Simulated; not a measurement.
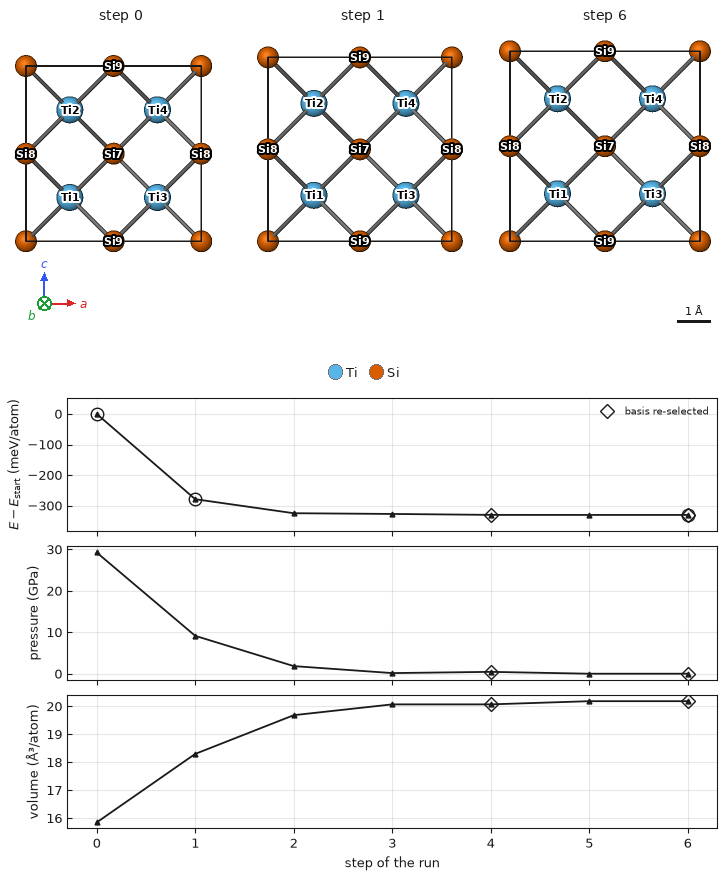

Frames of a relaxation of solid Ti$_{2}$Si$_{3}$ (a generated structure, set up in Pn-3m) (coarse preliminary run), marked on the history of the run. A ball-and-stick model of the cell of the calculation, seen along the b axis.

Theory: DFT PBE, scalar-relativistic, plane waves, PAW.

Input file:
```yaml
crystal:
  lattice:
    - [5.41177913, 0.0, 0.0]
    - [0.0, 5.41177913, 0.0]
    - [0.0, 0.0, 5.41177913]
  atoms:
    - { symbol: Ti, position: [0.25, 0.25, 0.25] }
    - { symbol: Ti, position: [0.25, 0.75, 0.75] }
    - { symbol: Ti, position: [0.75, 0.75, 0.25] }
    - { symbol: Ti, position: [0.75, 0.25, 0.75] }
    - { symbol: Si, position: [0.0, 0.5, 0.5] }
    - { symbol: Si, position: [0.0, 0.5, 0.0] }
    - { symbol: Si, position: [0.5, 0.0, 0.5] }
    - { symbol: Si, position: [0.0, 0.0, 0.5] }
    - { symbol: Si, position: [0.5, 0.0, 0.0] }
    - { symbol: Si, position: [0.5, 0.5, 0.0] }
basis:
  ecutwfc: 420
kpoints:
  mp_grid: { grid: [4, 4, 4] }
hamiltonian:
  xc: pbe
scf:
  occupations: { method: gaussian, width: 0.1 }
  lower_state_search: "off"
output:
  forces: true
  stress: true
  eigenvalues: true
relax:
  adjacent_minimum: "off"
  f_tol: 0.04
  max_steps: 70
  cell: { stress_tol: 0.4 }
```

Command:
```bash
dft run input.yaml --threads 1 --pin off --max-ram 2560MiB --backend cpu --events-out ev --progress --plain --runs-dir out
```

What happens along the run?

Answer. The atoms keep their places relative to the cell (all moves are under 0.005 Å). The drawn cell changes as follows: a = b = c 5.412 → 5.866 Å (+8.4 %); the volume changes by +27.4 %. Some distances before and after: Ti1–Si10 2.343 → 2.540 Å. The space group stays Pn-3m (No. 224). Over 4 accepted moves (6 points after the start) the energy falls by 330 meV per atom. All forces vanish by symmetry, so only the cell relaxes. Pressure: 29.26 GPa at the start and 0.02 GPa at the end. At 2 points the geometry stayed and the basis and grid were re-selected for the new cell (energy shift of 3.0 meV per atom at most each time). The run took 96 s on 1 thread of Intel(R) Xeon(R) Processor @ 2.50GHz (Skylake/Cascade Lake), on a shared host, peak memory 0.48 GiB. Energy changes below include the shifts from bases selected anew. From step 0 to 1: volume +15.5 %, energy −279 meV per atom. From step 1 to 6: volume +10.3 %, energy −51.4 meV per atom.

```csv
step,"E − E(0), meV/atom","pressure, GPa","volume, Å³/atom",note
0,0.00,29.26,15.850,
1,-278.73,9.16,18.300,
2,-324.58,1.86,19.684,
3,-326.96,0.18,20.071,
4,-330.00,0.47,20.071,"same geometry, new basis"
5,-330.17,0.03,20.185,
6,-330.17,0.02,20.185,"same geometry, new basis"
```
